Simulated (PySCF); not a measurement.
# GaNH6: electronic excitations at several levels of theory

How much do the electronic excitations of GaNH6 (`[NH3+][GaH3-]`) depend on the level of theory, and what does each level cost?

The runs use PySCF 2.14.0, with density-fitted response routines of our own; the level of theory stands in each step. All values are computed, except where a source is named. Atoms are numbered from 0 throughout.

## (1) The molecule as given

8 atoms, charge 0, multiplicity 1; geometry from: GFN2-xTB. The atoms were then displaced at random by about 0.01 Å, so the start is not that level's minimum.

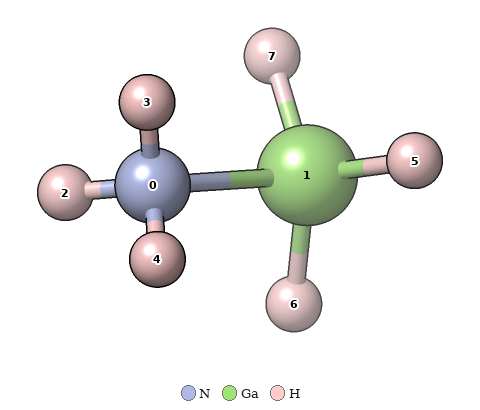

As it starts; nitrogen light blue, gallium green, hydrogen pink, atoms numbered.

## (2) Optimising the geometry at PBE0-D3(BJ)/def2-SVP

What the job is given:

```
{"job": {"xc": "PBE0", "basis": "def2-SVP", "d3": "d3bj", "grid": 1, "shake": 0.01, "kind": "geom"}, "charge": 0, "multiplicity": 1}
N     -0.990910    -0.090360     0.041760
Ga     1.093590     0.067700    -0.050140
H     -1.442960     0.024930    -0.900320
H     -1.367550     0.673670     0.623570
H     -1.306850    -0.969560     0.412990
H      1.417450    -0.086140     1.438140
H      1.401900    -1.119300    -0.965670
H      1.250450     1.479930    -0.652800
```

Launch:

```bash
$ OMP_NUM_THREADS=1 python probes_run.py task.json out
```

The driver reads the jobs from task.json and runs them one after another.

Log:

```text
step   0  E = -1982.59764606  max force = 0.024648
step   1  E = -1982.59937578  max force = 0.009758
step   2  E = -1982.60100216  max force = 0.004208
step   3  E = -1982.60122934  max force = 0.002144
step   4  E = -1982.60132660  max force = 0.001316
step   5  E = -1982.60137139  max force = 0.001106
step   6  E = -1982.60138133  max force = 0.000804
step   7  E = -1982.60138527  max force = 0.000253
optimisation converged
```

Run time: 11 s. Hardware: 1 thread of Arm Neoverse V2, shared host; peak memory 0.32 GiB.

The steps of the relaxation:

| step | energy from step 0 (eV) | largest force component (eV/Å) |
| --- | --- | --- |
| 0 | 0.0000 | 1.2675 |
| 1 | -0.0471 | 0.5018 |
| 2 | -0.0913 | 0.2164 |
| 3 | -0.0975 | 0.1102 |
| 4 | -0.1002 | 0.0677 |
| 5 | -0.1014 | 0.0569 |
| 6 | -0.1016 | 0.0413 |
| 7 | -0.1017 | 0.0130 |

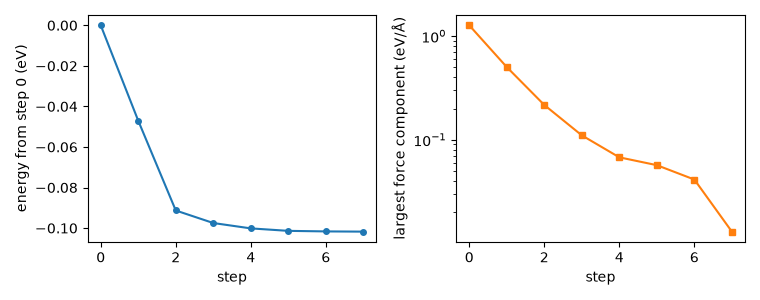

Energy and largest force along the relaxation.

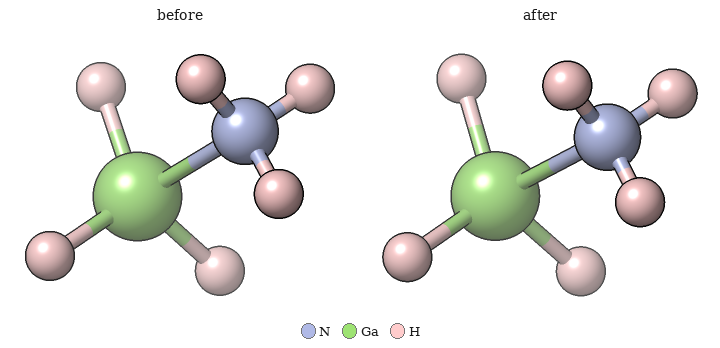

Before and after, at one scale.

Close pairs (by a distance rule), those that changed most:

| bond | before (Å) | after (Å) | change (Å) |
| --- | --- | --- | --- |
| N0–Ga1 | 2.093 | 2.149 | +0.057 |
| Ga1–H6 | 1.530 | 1.584 | +0.054 |
| Ga1–H5 | 1.531 | 1.584 | +0.053 |
| Ga1–H7 | 1.543 | 1.584 | +0.040 |
| N0–H2 | 1.051 | 1.020 | -0.032 |
| N0–H4 | 1.005 | 1.020 | +0.014 |
| N0–H3 | 1.032 | 1.020 | -0.012 |

The end geometry stands in the next job.

| at the end point | value |
| --- | --- |
| point group (found at 0.08 Å tolerance) | C3v |
| rotational constants (GHz, main isotopes) | 49.759, 6.859, 6.858 |
| dipole moment (D) | 5.35 |

## (3) Excited states and response: B3LYP/def2-SVPD

What the job is given:

```
{"job": {"kind": "uv", "xc": "B3LYP", "basis": "def2-SVPD", "ip": true}, "charge": 0, "multiplicity": 1}
N     -1.007601    -0.072540    -0.011132
Ga     1.136037     0.079636    -0.002937
H     -1.377557     0.001081    -0.958479
H     -1.431918     0.668779     0.545820
H     -1.316683    -0.964656     0.374161
H      1.373067    -0.074708     1.555452
H      1.460371    -1.163882    -0.928860
H      1.266011     1.526685    -0.633756
```

Method: TDDFT B3LYP/def2-SVPD, vertical, gas phase, core orbitals frozen in the response.

Log:

```text
coarse grid: 27368 points
cycle   1  E = -1982.9459465581  dE = -6.582e-01  |g| = 5.302e-01  |ddm| = 2.943e+00
cycle   2  E = -1982.9358818841  dE =  1.006e-02  |g| = 6.459e-01  |ddm| = 8.229e-01
cycle   3  E = -1982.9851215867  dE = -4.924e-02  |g| = 4.699e-02  |ddm| = 5.517e-01
cycle   4  E = -1982.9857087933  dE = -5.872e-04  |g| = 1.679e-02  |ddm| = 7.087e-02
cycle   5  E = -1982.9857601983  dE = -5.141e-05  |g| = 3.790e-03  |ddm| = 1.423e-02
cycle   6  E = -1982.9857630835  dE = -2.885e-06  |g| = 5.665e-04  |ddm| = 6.479e-03
final grid: 56520 points
cycle   7  E = -1982.9857355499  dE = -1.209e-08  |g| = 7.501e-04  |ddm| = 4.269e-03
cycle   8  E = -1982.9857354711  dE =  7.879e-08  |g| = 1.096e-03  |ddm| = 2.203e-03
cycle   9  E = -1982.9857356474  dE = -1.763e-07  |g| = 4.422e-05  |ddm| = 1.022e-03
cycle  10  E = -1982.9857356480  dE = -6.303e-10  |g| = 1.447e-05  |ddm| = 1.128e-04
converged SCF energy = -1982.9857356480

Static polarisability (au): isotropic 48.464, principal 48.270 48.558 48.564

Singlet excitations
state   eV       nm        f      main configurations
  1   5.6688    218.7   0.01373   H->L 0.99
  2   5.6706    218.6   0.01376   H-1->L 0.99
  3   7.0809    175.1   0.07368   H->L+1 0.97
  4   7.0827    175.1   0.07370   H-1->L+1 0.97
  5   7.5579    164.0   0.00000   H->L+4 0.34, H-1->L+3 0.33, H->L+3 0.14
  6   7.6230    162.6   0.01951   H->L+2 0.64, H-1->L+4 0.16, H->L+3 0.16
  7   7.6249    162.6   0.01928   H-1->L+2 0.63, H-1->L+3 0.17, H->L+4 0.16
  8   7.6479    162.1   0.14195   H-2->L 0.91
  9   7.7456    160.1   0.00204   H->L+3 0.33, H-1->L+4 0.33, H-1->L+3 0.14
 10   7.8587    157.8   0.11357   H->L+2 0.17, H-1->L+3 0.17, H->L+4 0.17

Triplet excitations (Tamm-Dancoff, eV): 5.5072 5.5089 6.8156 6.8174
Vertical ionisation energy (delta-SCF) = 9.8752 eV
```

Wall time 9.2 s (1 thread of Arm Neoverse V2, shared host); peak memory 0.46 GiB.

The orbitals next to the gap, with their largest atomic shares:

| orbital | eV | atoms |
| --- | --- | --- |
| HOMO−3 | -12.45 | N0 33 %, Ga1 27 %, H5 9 % |
| HOMO−2 | -9.33 | N0 38 %, Ga1 28 %, H6 9 % |
| HOMO−1 | -7.28 | Ga1 41 %, H5 31 %, H7 23 % |
| HOMO | -7.28 | Ga1 41 %, H6 35 %, H7 15 % |
| LUMO | -0.76 | Ga1 30 %, N0 17 %, H4 14 % |
| LUMO+1 | 0.70 | Ga1 68 %, H6 8 %, H5 8 % |
| LUMO+2 | 1.22 | Ga1 51 %, H5 9 %, H7 9 % |

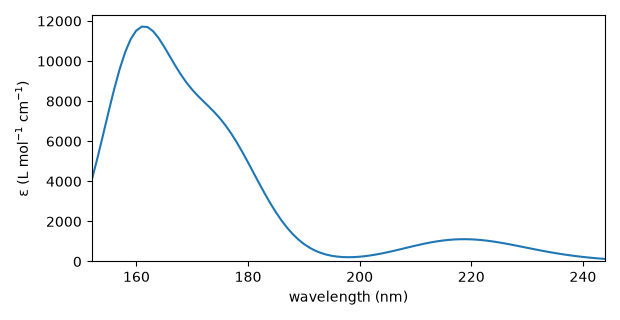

Absorption spectrum: each of the 10 states is a Gaussian band of 0.4 eV half-width at 1/e. Beyond the last state computed it falls off for lack of states.

Further results of this job:

| property | computed |
| --- | --- |
| dipole moment (D) | 5.04 |
| polarisability (Å³) | 7.18 |
| HOMO–LUMO gap (eV) | 6.52 |
| −ε(HOMO) (eV) | 7.28 |

## (4) Excited states and response: PBE0/def2-SVPD

The job, as its differences from that of step 3:

```diff
@@ -1,2 +1,2 @@
-{"job": {"kind": "uv", "xc": "B3LYP", "basis": "def2-SVPD", "ip": true}, "charge": 0, "multiplicity": 1}
+{"job": {"kind": "uv", "xc": "PBE0", "basis": "def2-SVPD", "ip": true}, "charge": 0, "multiplicity": 1}
 N     -1.007601    -0.072540    -0.011132
```

With the program's defaults for keys left out, this is: TDDFT PBE0/def2-SVPD, vertical, gas phase, core orbitals frozen in the response.

Log:

```text
coarse grid: 27368 points
cycle   1  E = -1982.5739157816  dE = -6.801e-01  |g| = 4.553e-01  |ddm| = 2.957e+00
cycle   2  E = -1982.5748000523  dE = -8.843e-04  |g| = 5.128e-01  |ddm| = 6.414e-01
cycle   3  E = -1982.6041540611  dE = -2.935e-02  |g| = 3.967e-02  |ddm| = 4.264e-01
cycle   4  E = -1982.6045286562  dE = -3.746e-04  |g| = 9.048e-03  |ddm| = 5.785e-02
cycle   5  E = -1982.6045438169  dE = -1.516e-05  |g| = 3.953e-03  |ddm| = 1.116e-02
cycle   6  E = -1982.6045467746  dE = -2.958e-06  |g| = 5.596e-04  |ddm| = 4.367e-03
final grid: 56520 points
cycle   7  E = -1982.6045315886  dE =  4.061e-10  |g| = 7.181e-04  |ddm| = 3.077e-03
cycle   8  E = -1982.6045315209  dE =  6.771e-08  |g| = 9.837e-04  |ddm| = 1.844e-03
cycle   9  E = -1982.6045316835  dE = -1.626e-07  |g| = 2.852e-05  |ddm| = 8.736e-04
cycle  10  E = -1982.6045316838  dE = -2.547e-10  |g| = 7.900e-06  |ddm| = 6.765e-05
converged SCF energy = -1982.6045316838

Static polarisability (au): isotropic 47.933, principal 47.877 47.883 48.038

Singlet excitations
state   eV       nm        f      main configurations
  1   5.9325    209.0   0.01697   H->L 0.98
  2   5.9344    208.9   0.01700   H-1->L 0.98
  3   7.2337    171.4   0.07040   H->L+1 0.96
  4   7.2355    171.4   0.07039   H-1->L+1 0.96
  5   7.7425    160.1   0.00000   H->L+4 0.35, H-1->L+3 0.34, H->L+3 0.11
  6   7.8617    157.7   0.02213   H->L+2 0.69, H->L+3 0.14, H-1->L+4 0.14
  7   7.8636    157.7   0.02193   H-1->L+2 0.68, H-1->L+3 0.14, H->L+4 0.14
  8   7.9105    156.7   0.14968   H-2->L 0.84
  9   8.0061    154.9   0.00951   H->L+3 0.32, H-1->L+4 0.32, H-2->L 0.13
 10   8.1392    152.3   0.15795   H-1->L+4 0.25, H->L+3 0.25, H->L+2 0.19

Triplet excitations (Tamm-Dancoff, eV): 5.7008 5.7026 6.8995 6.9012
Vertical ionisation energy (delta-SCF) = 9.8238 eV
```

Wall time 9.2 s (1 thread of Arm Neoverse V2, shared host); peak memory 0.46 GiB.

This run: HOMO -7.46 eV, LUMO -0.42 eV; lowest singlet 5.93 eV.

## (5) TDDFT and polarisability: BHandHLYP/def2-SVPD

The job, as its differences from that of step 4:

```diff
@@ -1,2 +1,2 @@
-{"job": {"kind": "uv", "xc": "PBE0", "basis": "def2-SVPD", "ip": true}, "charge": 0, "multiplicity": 1}
+{"job": {"kind": "uv", "xc": "BHandHLYP", "basis": "def2-SVPD", "ip": true}, "charge": 0, "multiplicity": 1}
 N     -1.007601    -0.072540    -0.011132
```

Method: TDDFT BHandHLYP/def2-SVPD, vertical, gas phase, core orbitals frozen in the response.

Log:

```text
coarse grid: 27368 points
cycle   1  E = -1982.8409263802  dE = -7.118e-01  |g| = 3.412e-01  |ddm| = 2.930e+00
cycle   2  E = -1982.8544285638  dE = -1.350e-02  |g| = 2.851e-01  |ddm| = 4.571e-01
cycle   3  E = -1982.8626686396  dE = -8.240e-03  |g| = 3.538e-02  |ddm| = 2.585e-01
cycle   4  E = -1982.8628634688  dE = -1.948e-04  |g| = 5.040e-03  |ddm| = 4.367e-02
cycle   5  E = -1982.8628706158  dE = -7.147e-06  |g| = 7.704e-04  |ddm| = 1.339e-02
final grid: 56520 points
cycle   6  E = -1982.8628531023  dE = -1.399e-07  |g| = 5.857e-04  |ddm| = 3.725e-03
cycle   7  E = -1982.8628531061  dE = -3.803e-09  |g| = 6.000e-04  |ddm| = 1.131e-03
cycle   8  E = -1982.8628531710  dE = -6.495e-08  |g| = 2.677e-05  |ddm| = 4.607e-04
cycle   9  E = -1982.8628531712  dE = -2.160e-10  |g| = 6.730e-06  |ddm| = 6.238e-05
converged SCF energy = -1982.8628531712

Static polarisability (au): isotropic 46.133, principal 45.856 46.269 46.275

Singlet excitations
state   eV       nm        f      main configurations
  1   6.4988    190.8   0.02497   H->L 0.91
  2   6.5007    190.7   0.02502   H-1->L 0.91
  3   7.6278    162.5   0.08128   H->L+1 0.89
  4   7.6297    162.5   0.08129   H-1->L+1 0.89
  5   8.0803    153.4   0.00000   H->L+3 0.26, H-1->L+2 0.26, H->L+2 0.14
  6   8.3969    147.7   0.18954   H-2->L 0.85
  7   8.4016    147.6   0.02649   H->L+4 0.63, H->L+2 0.13, H-1->L+3 0.11
  8   8.4036    147.5   0.02471   H-1->L+4 0.69, H->L+3 0.11
  9   8.6335    143.6   0.00556   H->L+2 0.27, H-1->L+3 0.26, H->L+3 0.14
 10   8.7087    142.4   0.31924   H-1->L+2 0.30, H->L+3 0.29, H-1->L+3 0.11

Triplet excitations (Tamm-Dancoff, eV): 6.2033 6.2050 7.3079 7.3098
Vertical ionisation energy (delta-SCF) = 9.9578 eV
```

Run time: 10 s. Hardware: 1 thread of Arm Neoverse V2, shared host; peak memory 0.46 GiB.

In short: HOMO -8.65 eV, LUMO 0.10 eV; lowest singlet 6.50 eV.

## (6) Ultraviolet spectrum: CAM-B3LYP/def2-SVPD

The job, as its differences from that of step 5:

```diff
@@ -1,2 +1,2 @@
-{"job": {"kind": "uv", "xc": "BHandHLYP", "basis": "def2-SVPD", "ip": true}, "charge": 0, "multiplicity": 1}
+{"job": {"kind": "uv", "xc": "CAM-B3LYP", "basis": "def2-SVPD", "ip": true}, "charge": 0, "multiplicity": 1}
 N     -1.007601    -0.072540    -0.011132
```

Method: TDDFT CAM-B3LYP/def2-SVPD, vertical, gas phase, core orbitals frozen in the response.

Log:

```text
coarse grid: 27368 points
cycle   1  E = -1982.9864014141  dE = -7.006e-01  |g| = 4.634e-01  |ddm| = 2.876e+00
cycle   2  E = -1982.9950498201  dE = -8.648e-03  |g| = 4.732e-01  |ddm| = 5.938e-01
cycle   3  E = -1983.0176341048  dE = -2.258e-02  |g| = 3.479e-02  |ddm| = 4.056e-01
cycle   4  E = -1983.0178425220  dE = -2.084e-04  |g| = 4.527e-03  |ddm| = 4.769e-02
cycle   5  E = -1983.0178499891  dE = -7.467e-06  |g| = 8.372e-04  |ddm| = 1.614e-02
final grid: 56520 points
cycle   6  E = -1983.0178290646  dE = -2.271e-07  |g| = 6.335e-04  |ddm| = 4.204e-03
cycle   7  E = -1983.0178290637  dE =  8.708e-10  |g| = 7.151e-04  |ddm| = 1.488e-03
cycle   8  E = -1983.0178291397  dE = -7.594e-08  |g| = 4.146e-05  |ddm| = 5.800e-04
cycle   9  E = -1983.0178291401  dE = -4.684e-10  |g| = 1.205e-05  |ddm| = 1.086e-04
converged SCF energy = -1983.0178291401

Static polarisability (au): isotropic 47.657, principal 47.434 47.766 47.772

Singlet excitations
state   eV       nm        f      main configurations
  1   6.2747    197.6   0.02468   H->L 0.89
  2   6.2765    197.5   0.02474   H-1->L 0.89
  3   7.3836    167.9   0.08351   H->L+1 0.87
  4   7.3854    167.9   0.08351   H-1->L+1 0.87
  5   7.8572    157.8   0.00000   H->L+3 0.26, H-1->L+2 0.26, H->L+2 0.14
  6   8.0801    153.4   0.18020   H-2->L 0.89
  7   8.1813    151.5   0.01158   H->L+4 0.59, H->L+2 0.15, H-1->L+3 0.12
  8   8.1833    151.5   0.01140   H-1->L+4 0.63, H->L+3 0.12, H-1->L+2 0.10
  9   8.4208    147.2   0.00269   H->L+2 0.27, H-1->L+3 0.26, H->L+3 0.15
 10   8.4952    145.9   0.30954   H-1->L+2 0.20, H->L+3 0.20, H-1->L+3 0.17

Triplet excitations (Tamm-Dancoff, eV): 5.9935 5.9952 7.0832 7.0851
Vertical ionisation energy (delta-SCF) = 10.0046 eV
```

Wall time 9.7 s (1 thread of Arm Neoverse V2, shared host); peak memory 0.47 GiB.

Key values: HOMO -8.87 eV, LUMO 0.24 eV; lowest singlet 6.27 eV.

## (7) TDDFT and polarisability: wB97X-D/def2-SVPD

The job, as its differences from that of step 6:

```diff
@@ -1,2 +1,2 @@
-{"job": {"kind": "uv", "xc": "CAM-B3LYP", "basis": "def2-SVPD", "ip": true}, "charge": 0, "multiplicity": 1}
+{"job": {"kind": "uv", "xc": "wB97X-D", "basis": "def2-SVPD", "ip": true}, "charge": 0, "multiplicity": 1}
 N     -1.007601    -0.072540    -0.011132
```

Method: TDDFT wB97X-D/def2-SVPD, vertical, gas phase, core orbitals frozen in the response.

Log:

```text
coarse grid: 27368 points
cycle   1  E = -1982.9468450871  dE = -7.201e-01  |g| = 4.242e-01  |ddm| = 2.895e+00
cycle   2  E = -1982.9600132497  dE = -1.317e-02  |g| = 4.038e-01  |ddm| = 5.030e-01
cycle   3  E = -1982.9763301943  dE = -1.632e-02  |g| = 3.738e-02  |ddm| = 3.602e-01
cycle   4  E = -1982.9765651995  dE = -2.350e-04  |g| = 5.320e-03  |ddm| = 5.160e-02
cycle   5  E = -1982.9765764444  dE = -1.124e-05  |g| = 2.662e-03  |ddm| = 1.773e-02
cycle   6  E = -1982.9765779858  dE = -1.541e-06  |g| = 8.184e-04  |ddm| = 3.829e-03
final grid: 56520 points
cycle   7  E = -1982.9769107928  dE = -3.244e-07  |g| = 8.175e-04  |ddm| = 4.082e-03
cycle   8  E = -1982.9769108014  dE = -8.639e-09  |g| = 8.063e-04  |ddm| = 1.258e-03
cycle   9  E = -1982.9769109339  dE = -1.325e-07  |g| = 2.758e-05  |ddm| = 5.965e-04
cycle  10  E = -1982.9769109343  dE = -4.243e-10  |g| = 1.319e-05  |ddm| = 7.914e-05
converged SCF energy = -1982.9769109343

Static polarisability (au): isotropic 47.921, principal 47.649 48.053 48.059

Singlet excitations
state   eV       nm        f      main configurations
  1   6.4680    191.7   0.03364   H->L 0.83, H->L+1 0.08
  2   6.4690    191.7   0.03373   H-1->L 0.83, H-1->L+1 0.08
  3   7.4201    167.1   0.10340   H->L+1 0.82, H->L 0.10
  4   7.4218    167.1   0.10333   H-1->L+1 0.82, H-1->L 0.10
  5   7.9084    156.8   0.00000   H-1->L+3 0.37, H->L+4 0.37
  6   8.3273    148.9   0.18351   H-2->L 0.75
  7   8.3855    147.9   0.00011   H->L+2 0.52, H-1->L+4 0.17, H->L+3 0.17
  8   8.3873    147.8   0.00008   H-1->L+2 0.50, H-1->L+3 0.18, H->L+4 0.17
  9   8.5553    144.9   0.03189   H->L+3 0.30, H-1->L+4 0.30, H-2->L 0.14
 10   8.6512    143.3   0.44133   H->L+2 0.32, H->L+3 0.29, H-1->L+4 0.29

Triplet excitations (Tamm-Dancoff, eV): 6.2634 6.2646 7.2357 7.2376
Vertical ionisation energy (delta-SCF) = 9.9958 eV
```

Run time: 9.3 s. Hardware: 1 thread of Arm Neoverse V2, shared host; peak memory 0.47 GiB.

This run: HOMO -9.37 eV, LUMO 1.20 eV; lowest singlet 6.47 eV.

## (8) Ultraviolet spectrum: LC-wPBE/def2-SVPD

The job, as its differences from that of step 7:

```diff
@@ -1,2 +1,2 @@
-{"job": {"kind": "uv", "xc": "wB97X-D", "basis": "def2-SVPD", "ip": true}, "charge": 0, "multiplicity": 1}
+{"job": {"kind": "uv", "xc": "LC-wPBE", "basis": "def2-SVPD", "ip": true}, "charge": 0, "multiplicity": 1}
 N     -1.007601    -0.072540    -0.011132
```

With the program's defaults for keys left out, this is: TDDFT LC-wPBE/def2-SVPD, vertical, gas phase, core orbitals frozen in the response.

Log:

```text
coarse grid: 27368 points
cycle   1  E = -1982.6209752719  dE = -7.423e-01  |g| = 4.809e-01  |ddm| = 2.832e+00
cycle   2  E = -1982.6373382907  dE = -1.636e-02  |g| = 4.495e-01  |ddm| = 5.489e-01
cycle   3  E = -1982.6563760912  dE = -1.904e-02  |g| = 4.245e-02  |ddm| = 3.856e-01
cycle   4  E = -1982.6567259368  dE = -3.498e-04  |g| = 5.794e-03  |ddm| = 6.962e-02
cycle   5  E = -1982.6567429805  dE = -1.704e-05  |g| = 1.661e-03  |ddm| = 2.159e-02
cycle   6  E = -1982.6567437523  dE = -7.718e-07  |g| = 9.472e-04  |ddm| = 4.365e-03
final grid: 56520 points
cycle   7  E = -1982.6568031494  dE = -6.865e-08  |g| = 6.714e-04  |ddm| = 1.433e-03
cycle   8  E = -1982.6568031694  dE = -1.993e-08  |g| = 5.973e-04  |ddm| = 8.798e-04
cycle   9  E = -1982.6568032395  dE = -7.013e-08  |g| = 2.331e-05  |ddm| = 4.506e-04
cycle  10  E = -1982.6568032399  dE = -3.570e-10  |g| = 1.733e-05  |ddm| = 8.228e-05
converged SCF energy = -1982.6568032399

Static polarisability (au): isotropic 46.284, principal 46.253 46.257 46.340

Singlet excitations
state   eV       nm        f      main configurations
  1   6.9622    178.1   0.03428   H->L 0.60, H->L+1 0.20, H->L+4 0.12
  2   6.9642    178.0   0.03439   H-1->L 0.60, H-1->L+1 0.20, H-1->L+4 0.12
  3   7.8754    157.4   0.13211   H->L+1 0.62, H->L 0.28
  4   7.8773    157.4   0.13211   H-1->L+1 0.62, H-1->L 0.28
  5   8.2505    150.3   0.00000   H->L+3 0.25, H-1->L+2 0.25, H->L+2 0.14
  6   8.7455    141.8   0.23883   H-2->L 0.75, H-2->L+1 0.13
  7   8.9848    138.0   0.06418   H->L+2 0.27, H-1->L+3 0.26, H->L+4 0.22
  8   8.9862    138.0   0.06550   H->L+3 0.26, H-1->L+2 0.26, H-1->L+4 0.23
  9   9.1291    135.8   0.00642   H-1->L+3 0.23, H->L+2 0.22, H-1->L+2 0.12
 10   9.2171    134.5   0.49685   H->L+4 0.56, H-1->L+3 0.14, H->L+2 0.12

Triplet excitations (Tamm-Dancoff, eV): 6.4499 6.4516 7.3967 7.3984
Vertical ionisation energy (delta-SCF) = 10.1266 eV
```

It took 19 s on 1 thread of Arm Neoverse V2, shared host; peak memory 0.47 GiB.

This run: HOMO -10.24 eV, LUMO 1.31 eV; lowest singlet 6.96 eV.

## (9) Ultraviolet spectrum: PBE0/6-31G*

The job, as its differences from that of step 8:

```diff
@@ -1,2 +1,2 @@
-{"job": {"kind": "uv", "xc": "LC-wPBE", "basis": "def2-SVPD", "ip": true}, "charge": 0, "multiplicity": 1}
+{"job": {"kind": "uv", "xc": "PBE0", "basis": "6-31G*"}, "charge": 0, "multiplicity": 1}
 N     -1.007601    -0.072540    -0.011132
```

Level: TDDFT PBE0/6-31G*, vertical, gas phase, core orbitals frozen in the response.

Log:

```text
coarse grid: 27368 points
cycle   1  E = -1982.5703814270  dE = -6.639e-01  |g| = 4.473e-01  |ddm| = 2.234e+00
cycle   2  E = -1982.5708497010  dE = -4.683e-04  |g| = 5.097e-01  |ddm| = 4.254e-01
cycle   3  E = -1982.5981407046  dE = -2.729e-02  |g| = 3.643e-02  |ddm| = 2.146e-01
cycle   4  E = -1982.5984334610  dE = -2.928e-04  |g| = 6.948e-03  |ddm| = 4.327e-02
cycle   5  E = -1982.5984424444  dE = -8.983e-06  |g| = 3.371e-03  |ddm| = 6.667e-03
cycle   6  E = -1982.5984444950  dE = -2.051e-06  |g| = 4.309e-04  |ddm| = 2.629e-03
final grid: 56520 points
cycle   7  E = -1982.5984423142  dE =  3.447e-09  |g| = 5.534e-04  |ddm| = 9.541e-04
cycle   8  E = -1982.5984422766  dE =  3.753e-08  |g| = 7.489e-04  |ddm| = 9.036e-04
cycle   9  E = -1982.5984423701  dE = -9.348e-08  |g| = 1.902e-05  |ddm| = 4.556e-04
cycle  10  E = -1982.5984423702  dE = -1.201e-10  |g| = 4.298e-06  |ddm| = 3.370e-05
converged SCF energy = -1982.5984423702

Static polarisability (au): isotropic 36.044, principal 33.921 37.103 37.109

Singlet excitations
state   eV       nm        f      main configurations
  1   6.2256    199.2   0.00762   H->L 0.99
  2   6.2275    199.1   0.00763   H-1->L 0.99
  3   8.2401    150.5   0.04951   H->L+1 0.98
  4   8.2419    150.4   0.04944   H-1->L+1 0.98
  5   8.2974    149.4   0.25436   H-2->L 0.95
  6   8.5321    145.3   0.00000   H->L+3 0.47, H-1->L+2 0.46
  7   8.7090    142.4   0.00162   H->L+2 0.32, H-1->L+3 0.32, H-1->L+2 0.13
  8   8.7099    142.3   0.00163   H-1->L+2 0.32, H->L+3 0.32, H->L+2 0.13
  9   8.8408    140.2   0.00000   H-1->L+3 0.46, H->L+2 0.45
 10   9.5415    129.9   0.22118   H->L+4 0.59, H-1->L+4 0.15

Triplet excitations (Tamm-Dancoff, eV): 5.9390 5.9407 7.6020 7.9191
```

It took 2.3 s on 1 thread of Arm Neoverse V2, shared host; peak memory 0.47 GiB.

This run: HOMO -7.41 eV, LUMO 0.07 eV; lowest singlet 6.23 eV.

(Continued in part 2 of 2.)
